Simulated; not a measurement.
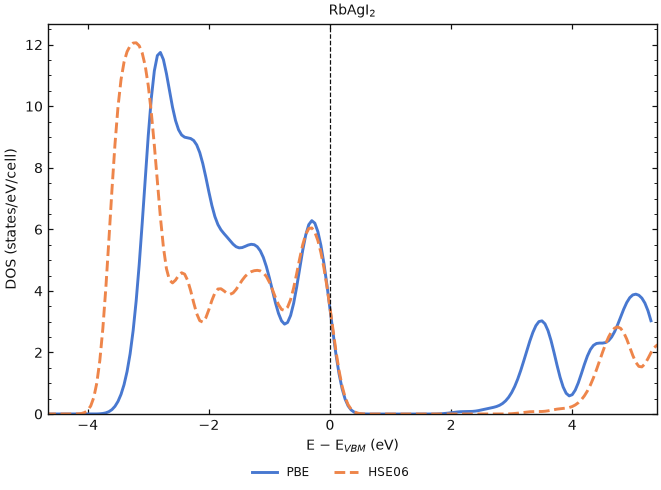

Total densities of states of RbAgI2, space group R-3m (No. 166), 4 atoms in the cell, by two methods on the same cell. The curves are built from the levels of the k mesh with Gaussians 0.4 eV wide, which also blur the band edges. Each is counted from its own valence-band top.

How do the methods compare?

PBE gives a gap of 2.18 eV and HSE06 gives a gap of 3.34 eV. In the window shown, the tallest filled peak lies at −2.8 eV in PBE and −3.2 eV in HSE06.

Settings. PBE: DFT, PBE, plane waves, PAW, no spin polarisation, 4×4×4 k mesh, 420 eV cutoff. HSE06: DFT, HSE06, plane waves, PAW, no spin polarisation, 4×4×4 k mesh, 420 eV cutoff.

Spin-orbit coupling is left out, which matters for I.

Wall time of the runs with 4 atoms in the input: PBE single point, 1.9 s; HSE06 single point, 39 s. They ran on 4 threads of Arm Neoverse V2. This isn't a like-for-like benchmark. The hosts were shared, and the program was a development build.
